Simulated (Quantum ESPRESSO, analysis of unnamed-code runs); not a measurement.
# V_Cl-V_Cl (F2 centre) in LiCl (Fm-3m): configuration coordinates (+1/0) (Quantum ESPRESSO), part 2 of 2

How strongly does a change of charge (+1/0) at V_Cl-V_Cl (F2 centre) couple to the lattice of LiCl (Fm-3m)? Model: a cell of 64 host atoms with 2 Cl taken out.

Quantum ESPRESSO 7.5; Quantum ESPRESSO plane-wave DFT, PBE, GBRV 1.5 PBE potentials; two charge states of a defect supercell and the line between their minima.

So far: Starting point; Relaxation at charge +1.

### Step 3. Relaxation at charge 0

Level of this step: Quantum ESPRESSO plane-wave DFT, PBE, GBRV 1.5 PBE potentials; relaxation of all atoms of a defect supercell at fixed charge in a uniform background (Quantum ESPRESSO).

The state with one electron more starts from the ideal cell with other random displacements.

pw.in reads:

```
&CONTROL
  calculation = 'relax'
  prefix = 'pwscf'
  outdir = './tmp'
  pseudo_dir = './pseudo'
  tprnfor = .true.
  disk_io = 'low'
  nstep = 90
  forc_conv_thr = 0.00047
  etot_conv_thr = 0.0001
/
&SYSTEM
  ibrav = 0
  nat = 62
  ntyp = 2
  ecutwfc = 45
  ecutrho = 360
  nbnd = 161
  occupations = 'smearing'
  smearing = 'fd'
  degauss = 0.00073499
  nosym = .true.
/
&ELECTRONS
  conv_thr = 6d-08
  electron_maxstep = 100
  mixing_beta = 0.5
/
&IONS
  ion_dynamics = 'bfgs'
/
ATOMIC_SPECIES
Li     6.9400 li_pbe_v1.4.uspp.F.UPF
Cl    35.4500 cl_pbe_v1.4.uspp.F.UPF
CELL_PARAMETERS bohr
  19.4592724674    0.0000000000    0.0000000000
   0.0000000000   19.4592724674    0.0000000000
   0.0000000000    0.0000000000   19.4592724674
ATOMIC_POSITIONS bohr
Li     0.0412512186    0.0075654054    0.0001603527
Li    -0.0027028143    4.8771832480    4.8527431895
[... 8 atom lines left out ...]
Li     4.8623348168    4.8604765581    9.7123116729
[... 6 atom lines left out ...]
Li     4.8205116754    9.7192415127    4.8556638023
[... 1 atom line left out ...]
Cl     0.0182535368    9.7182340491    4.8750693962
[... 11 atom lines left out ...]
Li     9.7358848700    4.8741261141    4.9401656872
[... 18 atom lines left out ...]
Cl     9.6952470901    9.7065175569    4.8633536510
[... 10 atom lines left out ...]
Cl    14.5969320558   14.5918613120   14.5769708163
K_POINTS gamma
```

The run is started by

```bash
OMP_NUM_THREADS=1 mpirun -n 4 pw.x -in pw.in > pw.out
```

Log:

```text
[shortened: banners, details of potentials and solvers, and blank lines are left out]
[banner, memory and clock lines left out]
     gamma-point specific algorithms are used
     one sub-group per band group will be used
     bravais-lattice index     =            0
     lattice parameter (alat)  =      19.4593  a.u.
     unit-cell volume          =    7368.5120 (a.u.)^3
     number of atoms/cell      =           62
     number of atomic types    =            2
     number of electrons       =       306.00
     number of Kohn-Sham states=          161
     kinetic-energy cutoff     =      45.0000  Ry
     charge density cutoff     =     360.0000  Ry
     scf convergence threshold =      6.0E-08
     mixing beta               =       0.5000
     number of iterations used =            8  plain     mixing
     energy convergence thresh.=      1.0E-04
     force convergence thresh. =      4.7E-04
     Exchange-correlation=  SLA  PW   PBX  PBC
                           (   1   4   3   4   0   0   0)
     nstep                     =           90
     crystal axes: (cart. coord. in units of alat)
               a(1) = (   1.000000   0.000000   0.000000 )
               a(2) = (   0.000000   1.000000   0.000000 )
               a(3) = (   0.000000   0.000000   1.000000 )
     PseudoPot. # 1 for Li read from file:
     li_pbe_v1.4.uspp.F.UPF
     Pseudo is Ultrasoft, Zval =  3.0
     PseudoPot. # 2 for Cl read from file:
     cl_pbe_v1.4.uspp.F.UPF
     Pseudo is Ultrasoft + core correction, Zval =  7.0
[...]
atomic species   valence    mass     pseudopotential
     Li                3.00     6.94000     Li( 1.00)
[...]
Total force =     0.002342     Total SCF correction =     0.000020
[...]
number of scf cycles    =  21
     number of bfgs steps    =  20
     energy             old  =   -1469.7547182532 Ry
     energy             new  =   -1469.7547295567 Ry
     CASE: energy            _new < energy            _old
     new trust radius        =       0.0046622052 bohr
[...]
ATOMIC_POSITIONS (bohr)
Li               0.0171256303        0.0294303029        0.0245607056
[...]
Self-consistent Calculation
     iteration #  1     ecut=    45.00 Ry     beta= 0.50
     total energy              =   -1469.75474351 Ry
     estimated scf accuracy    <       0.00000345 Ry
     iteration #  2     ecut=    45.00 Ry     beta= 0.50
[...]
total energy              =   -1469.75474497 Ry
     estimated scf accuracy    <          1.8E-09 Ry
     iteration #  7     ecut=    45.00 Ry     beta= 0.50
[...]
k = 0.0000 0.0000 0.0000 ( 18765 PWs)   bands (ev):
   -42.3704 -42.3636 -42.3334 -42.3296 -42.3270 -42.3248 -42.3236 -42.3234
[...]
the Fermi energy is     5.9728 ev
!    total energy              =   -1469.75474497 Ry
     estimated scf accuracy    <          4.8E-10 Ry
[...]
convergence has been achieved in   7 iterations
     Forces acting on atoms (cartesian axes, Ry/au):
     atom    1 type  1   force =     0.00004310   -0.00003958   -0.00008239
[...]
Total force =     0.001978     Total SCF correction =     0.000078
[...]
bfgs converged in  22 scf cycles and  21 bfgs steps
[...]
End of BFGS Geometry Optimization
     Final energy             =   -1469.7547449685 Ry
[...]
ATOMIC_POSITIONS (bohr)
Li               0.0171256303        0.0294303029        0.0245607056
```

Step by step:

```tsv
step	energy less that of the first step (eV)
0	0.0000
1	-0.0096
2	-0.0195
3	-0.0334
4	-0.0515
5	-0.0730
6	-0.0922
7	-0.0981
8	-0.1015
9	-0.1064
10	-0.1144
11	-0.1244
12	-0.1295
13	-0.1303
14	-0.1312
15	-0.1322
16	-0.1330
17	-0.1338
18	-0.1346
19	-0.1348
20	-0.1349
21	-0.1351
```

The atoms that moved most (Å):

```tsv
atom	dx	dy	dz	length
Li27	-0.026	0.128	-0.032	0.135
Li26	-0.008	0.002	0.126	0.127
Li24	0.016	-0.082	-0.092	0.124
Li4	0.009	0.014	-0.121	0.122
Cl51	0.095	0.043	-0.026	0.108
Li55	-0.006	-0.077	-0.073	0.106
Li3	0.007	-0.096	0.045	0.106
Cl20	-0.086	0.036	-0.037	0.101
```

Levels next to the filling edge at the end (bands from 1, the run's own zero):

```tsv
spin	band	energy (eV)	filled by count
both	149	0.966	yes
both	150	1.134	yes
both	151	1.154	yes
both	152	1.156	yes
both	153	5.500	yes
both	154	6.325	no
both	155	7.640	no
both	156	8.004	no
both	157	8.008	no
both	158	8.038	no
```

First to last step the energy falls by 0.135 eV; the largest move, 0.13 Å, is that of Li27.

### Step 4. Single points along the line

The straight line between the two minima reduces the change of structure to one coordinate; points past both ends test how harmonic the wells are.

R(λ) = R₀ + λ (R₁ − R₀), centre of mass held: λ = 0 is the minimum of charge 0, λ = 1 that of charge +1. One of the runs, charge +1 at λ = 0:

pw.in reads:

```
&CONTROL
  calculation = 'scf'
  prefix = 'pwscf'
  outdir = './tmp'
  pseudo_dir = './pseudo'
  tprnfor = .true.
  disk_io = 'low'
/
&SYSTEM
  ibrav = 0
  nat = 62
  ntyp = 2
  ecutwfc = 45
  ecutrho = 360
  nbnd = 161
  occupations = 'smearing'
  smearing = 'fd'
  degauss = 0.00073499
  nspin = 2
  starting_magnetization(1) = 0.1667
  starting_magnetization(2) = 0.0714
  tot_magnetization = 1
  tot_charge = 1
  nosym = .true.
/
&ELECTRONS
  conv_thr = 6d-08
  electron_maxstep = 100
  mixing_beta = 0.3
  startingpot = 'file'
  startingwfc = 'file'
/
ATOMIC_SPECIES
Li     6.9400 li_pbe_v1.4.uspp.F.UPF
Cl    35.4500 cl_pbe_v1.4.uspp.F.UPF
CELL_PARAMETERS bohr
  19.4592724674    0.0000000000    0.0000000000
   0.0000000000   19.4592724674    0.0000000000
   0.0000000000    0.0000000000   19.4592724674
ATOMIC_POSITIONS bohr
Li     0.0171256303    0.0294303029    0.0245607056
Li     0.0278860599    4.9951907790    4.9887609989
[... 8 atom lines left out ...]
Li     4.8634826347    4.9671982048    9.5934222413
[... 6 atom lines left out ...]
Li     4.8619013318    9.5949571369    4.9648370389
[... 5 atom lines left out ...]
Li    -0.0088096563    9.6008344233    9.5942934592
[... 7 atom lines left out ...]
Li     9.6883919060    4.9995679185    4.9954528214
[... 22 atom lines left out ...]
Li     9.7382942024    9.6013725211    9.5979556171
[... 6 atom lines left out ...]
Cl    14.5981011794   14.5820330374   14.5758563417
K_POINTS gamma
```

Log:

```text
[shortened: banners, details of potentials and solvers, and blank lines are left out]
[banner, memory and clock lines left out]
     gamma-point specific algorithms are used
     one sub-group per band group will be used
     bravais-lattice index     =            0
     lattice parameter (alat)  =      19.4593  a.u.
     unit-cell volume          =    7368.5120 (a.u.)^3
     number of atoms/cell      =           62
     number of atomic types    =            2
     number of electrons       =       305.00 (up: 153.00, down: 152.00)
     number of Kohn-Sham states=          161
     kinetic-energy cutoff     =      45.0000  Ry
     charge density cutoff     =     360.0000  Ry
     scf convergence threshold =      6.0E-08
     mixing beta               =       0.3000
     number of iterations used =            8  plain     mixing
     Exchange-correlation=  SLA  PW   PBX  PBC
                           (   1   4   3   4   0   0   0)
     crystal axes: (cart. coord. in units of alat)
[...]
total energy              =   -1471.60162676 Ry
     estimated scf accuracy    <      10.45621860 Ry
     total magnetization       =     1.00 Bohr mag/cell
[...]
iteration # 12     ecut=    45.00 Ry     beta= 0.30
[...]
k = 0.0000 0.0000 0.0000 ( 18765 PWs)   bands (ev):
   -42.7242 -42.7203 -42.5651 -42.5644 -42.5626 -42.5595 -42.4462 -42.4443
[...]
k = 0.0000 0.0000 0.0000 ( 18765 PWs)   bands (ev):
   -42.6732 -42.6696 -42.5570 -42.5560 -42.5550 -42.5506 -42.4431 -42.4412
[...]
the spin up/dw Fermi energies are     5.3519    2.1402 ev
!    total energy              =   -1470.15711283 Ry
     estimated scf accuracy    <       0.00000002 Ry
[...]
total magnetization       =     1.00 Bohr mag/cell
     absolute magnetization    =     1.02 Bohr mag/cell
     convergence has been achieved in  12 iterations
     Forces acting on atoms (cartesian axes, Ry/au):
     atom    1 type  1   force =    -0.00201149   -0.00155743   -0.00159927
[...]
Total force =     0.065711     Total SCF correction =     0.000345
```

Energies over each state's relaxed minimum (eV):

```tsv
λ	Q (amu½ Å)	charge +1	charge 0
-0.4	-0.810	0.8226	0.0571
0	0.000	0.4124	0.0000
0.5	1.013	0.0997	0.0811
1	2.026	0.0000	0.3150
1.4	2.837	0.0690	0.6031
```

### Step 5. Configuration-coordinate diagram

Each curve is fitted by a parabola E = ½ Ω² Q² through its minimum; S = relaxation energy / ħΩ.

ΔQ = 2.026 amu½ Å, ΔR = 0.559 Å, modal mass 13.1 amu.

```tsv
state	ħΩ (meV)	relaxation energy (eV)	S	largest miss (meV)
charge +1	29.2	0.412	14.14	5.6
charge 0	25.1	0.315	12.54	7.6
```

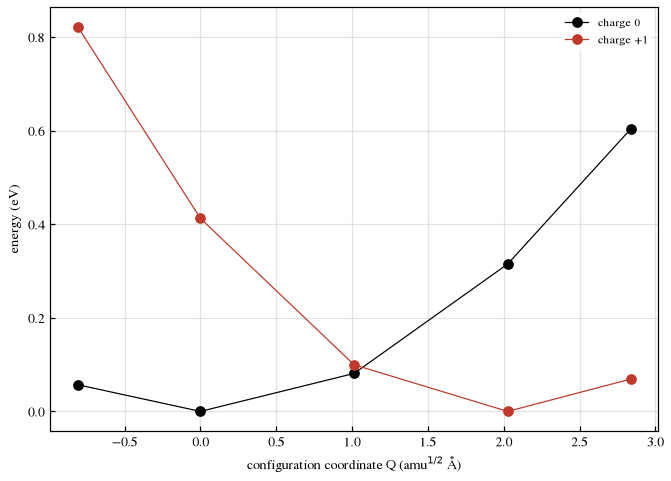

The computed points of both states, each from its own minimum.

### Step 6. Summary of results

```json
{
  "ΔQ": "2.03 amu½ Å",
  "relaxation energy of charge plus 1": "0.41 eV",
  "relaxation energy of charge 0": "0.31 eV",
  "Huang–Rhys factor of charge 0": "12.5"
}
```

The change of charge moves the atoms by ΔQ = 2.03 amu½ Å, and the cell's lattice takes up 0.41 eV (charge +1) and 0.31 eV (charge 0). From the minimum of charge 0 to that of charge +1 the largest moves are 0.15 to 0.21 Å, by 6 Li atoms, 1.7 to 3.1 Å from the defect's centre. These are differences at fixed charge from uncorrected cell energies; ions beyond the cell can't answer, so in an ionic host they are too small. No level is placed here, since that needs the host's edges and a correction. Limits: one start from small random displacements, which can miss a deeper distorted minimum; one cell of 62 atoms at the zone centre, images 10.3 Å apart; that one point can miss the host's band edges, so a level near an edge may be bound by the sampling alone; PBE makes the gap too small and tends to spread out bound carriers.

[Logs are printed without paths, hosts, clocks, repeated set-up lines and the standing remarks that a program may print on its own settings, such as how far it seeks lower states.]

[Hosts, paths, dates, database ids (printed as entryN), source tags and the programs' standing remarks are cut or masked in the printed files.]
